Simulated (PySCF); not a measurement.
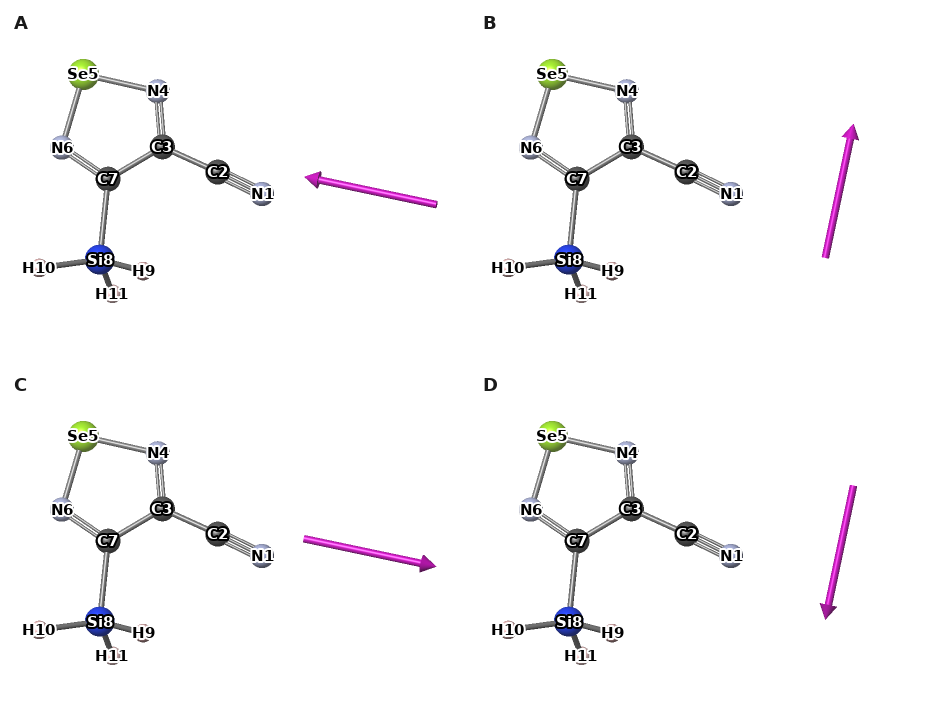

The same molecule four times, each with an arrow. The geometry was computed by an optimisation with GFN2-xTB. No frequency run is at hand to confirm it as a minimum. Method: PBE0/def2-SVPD, gas phase (PySCF 2.14.0).

> Which arrow points along the dipole moment, from the negative to the positive end?

A. The dipole moment is 3.51 D; it points from the side of N1 to the side of Se5, N6 (the outermost atoms at the two ends).

The geometry is semi-empirical. Around Se, Si such bond lengths and angles can be off by a tenth of an ångström or more and by several degrees, and values that hang on the shape move with them.

Time and hardware: the TDDFT PBE0/def2-SVPD run behind this (11 atoms in its input) took 48 s of wall time on one thread of Arm Neoverse V1, with a peak memory of 0.88 GiB. The host was shared with other jobs.
